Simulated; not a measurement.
## Atomic calculation, with input and output: Ac

The neutral actinium atom in the configuration [Rn] 6d1 7s2. Computed at this level: scalar-relativistic Kohn-Sham, Slater X-alpha with alpha = 0.821, spin-unpolarised, spherical densities, point nucleus (the in-house radial solver).

## Input file
```
Z 89
configuration [Rn] 6d1 7s2
relativity scalar-relativistic
functional xalpha 0.821
spin unpolarised
nucleus point
c 137.035999084
```

Energies in input and log are in hartree, lengths in bohr.

## Output
```
1s      1   2.0000       -3942.21512646
2s      1   2.0000        -729.11787286
2p      1   6.0000        -612.53700389
3s      1   2.0000        -182.22798041
3p      1   6.0000        -149.56823829
3d      1  10.0000        -119.84584676
4s      1   2.0000         -45.46756683
4p      1   6.0000         -34.76793936
4d      1  10.0000         -23.52821998
4f      1  14.0000         -11.41938611
5s      1   2.0000          -9.83765606
5p      1   6.0000          -6.58630245
5d      1  10.0000          -3.06056964
6s      1   2.0000          -1.54342499
6p      1   6.0000          -0.77092234
6d      1   1.0000          -0.08858836
7s      1   2.0000          -0.14580471
Etot -25780.1224227631
Ekin 29954.603593900185
Encl -64895.96579676044
Eh 9683.36425302489
Exc -522.1244729277352
err 4.061714581019007e-09
it 14
```

## Orbitals

| orbital | occupation | energy (eV) | ⟨r⟩ (bohr) | outer maximum (bohr) |
| --- | --- | --- | --- | --- |
| 1s | 2 | −107273.1 | 0.01431 | 0.00860 |
| 2s | 2 | −19840.3 | 0.06011 | 0.0507 |
| 2p | 6 | −16668.0 | 0.05555 | 0.0430 |
| 3s | 2 | −4958.7 | 0.1550 | 0.143 |
| 3p | 6 | −4070.0 | 0.1585 | 0.145 |
| 3d | 10 | −3261.2 | 0.1439 | 0.118 |
| 4s | 2 | −1237.2 | 0.3368 | 0.320 |
| 4p | 6 | −946.084 | 0.3614 | 0.340 |
| 4d | 10 | −640.235 | 0.3758 | 0.343 |
| 4f | 14 | −310.737 | 0.3760 | 0.300 |
| 5s | 2 | −267.696 | 0.7100 | 0.671 |
| 5p | 6 | −179.222 | 0.7995 | 0.744 |
| 5d | 10 | −83.282 | 0.9513 | 0.851 |
| 6s | 2 | −41.999 | 1.580 | 1.45 |
| 6p | 6 | −20.978 | 1.946 | 1.73 |
| 7s | 2 | −3.968 | 4.227 | 3.65 |
| 6d | 1 | −2.411 | 3.389 | 2.58 |

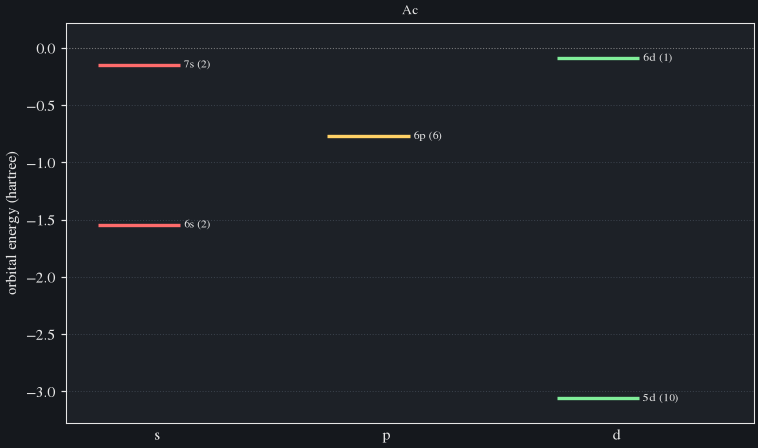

**Figure 1.** The outer levels are drawn (occupations in brackets). The highest occupied level is 6d at −0.0886 hartree. From the top down the occupied levels run 6d (−0.0886 hartree), 7s (−0.146 hartree), 6p (−0.771 hartree), 6s (−1.54 hartree), 5d (−3.06 hartree).

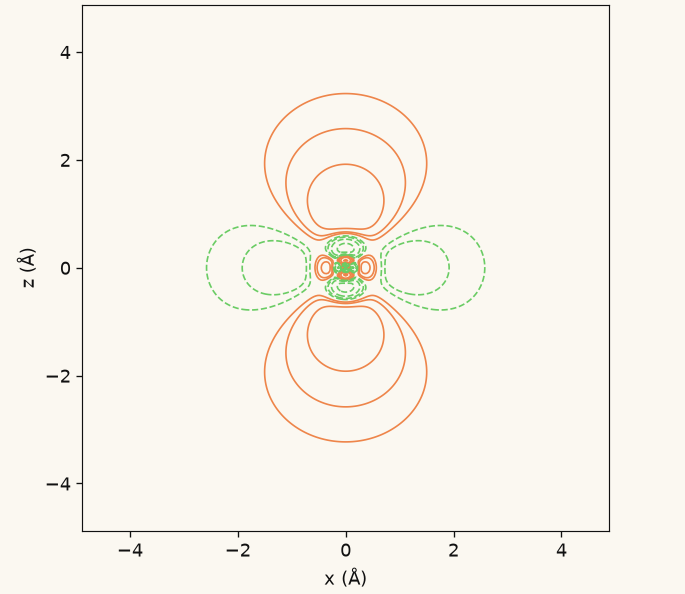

**Figure 2.** The 6d(z²) orbital. The radial function comes from the spherical calculation and is multiplied by a real spherical harmonic; the overall sign is chosen so that the largest lobe of P(r) is positive; at the scalar-relativistic level it is the large component. In the xz plane through the nucleus, contours of ψ are drawn, solid for positive and dashed for negative values, each about twice the one before. (1 bohr = 0.529 Å.) It has two nodal cones about z and 3 radial nodes, at r = 0.162, 0.437 and 1.16 bohr. The outermost maximum of P² lies at 2.58 bohr, ⟨r⟩ = 3.39 bohr, 90 % of the charge lies within 5.31 bohr, and the eigenvalue is −2.41 eV, with 1 electron in the shell.

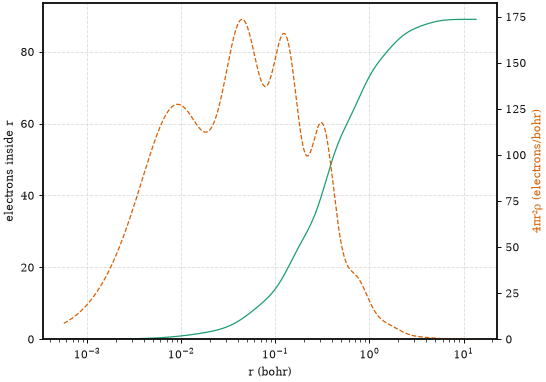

**Figure 3.** The number of electrons inside radius r (solid) and the radial density 4πr²ρ (dashed). The count levels off at 89 electrons. Half of them lie within 0.349 bohr, 90 % within 1.55 bohr and 99 % within 4.60 bohr. The radial density has minima at 0.0182, 0.0785 and 0.219 bohr, where the count stands at 1.8, 10.9 and 30.1; these part the shells that the density resolves.

## Key numbers

```
                       quantity                      value
                        outcome                  converged
                   total energy        −25780.1224 hartree
                 kinetic energy         29954.6036 hartree
        electron–nucleus energy        −64895.9658 hartree
                 Hartree energy          9683.3643 hartree
    exchange–correlation energy        −522.124473 hartree
radius at density 0.001 e/bohr³                  5.46 bohr
                 SCF iterations                         14
                       hardware  1 CPU thread, shared host
```

Run time: the run behind this took 0.23 s of wall time on one thread (processor not recorded).
